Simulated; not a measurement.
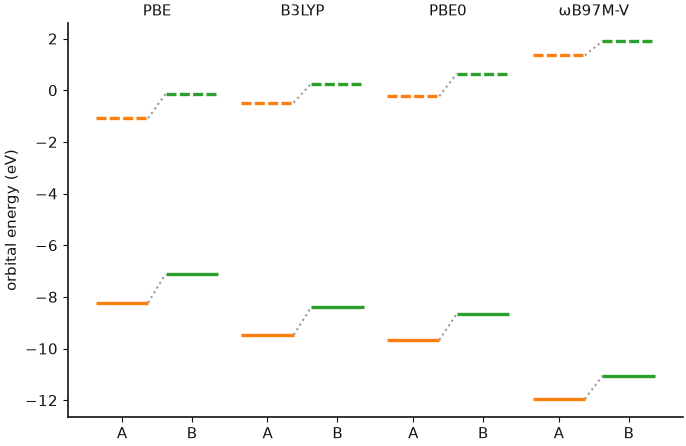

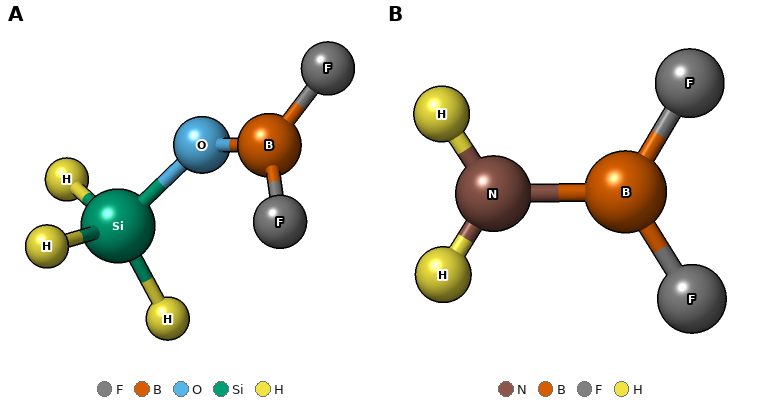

One change: A, BSiH₃OF₂ (SMILES FB(F)O[SiH3]), becomes B, BNH₂F₂ (SMILES NB(F)F). SiH₃O (bound through O) on B is replaced by NH₂. HOMO (solid) and LUMO (dashed) computed in def2-TZVPP at PBE0-D4/def2-TZVP geometries, both minima by their frequencies, gas phase. Empty levels above zero depend strongly on the basis.

Q: What does the change do to HOMO and LUMO?

A: PBE: the HOMO rises by 1.11 eV, the LUMO rises by 0.94 eV, and the separation goes from 7.14 to 6.97 eV. B3LYP: the HOMO rises by 1.07 eV, the LUMO rises by 0.74 eV, and the separation goes from 8.98 to 8.66 eV. PBE0: the HOMO rises by 1.01 eV, the LUMO rises by 0.88 eV, and the separation goes from 9.44 to 9.30 eV. ωB97M-V: the HOMO rises by 0.89 eV, the LUMO rises by 0.55 eV, and the separation goes from 13.31 to 12.96 eV.

Q: Do the functionals agree on the effect?

A: They agree on the direction for both levels; the HOMO shift lies between 0.89 and 1.11 eV and the LUMO shift between 0.55 and 0.94 eV, while the separations themselves differ by up to 6.2 eV between functionals.

Note: one conformer of each flexible molecule.
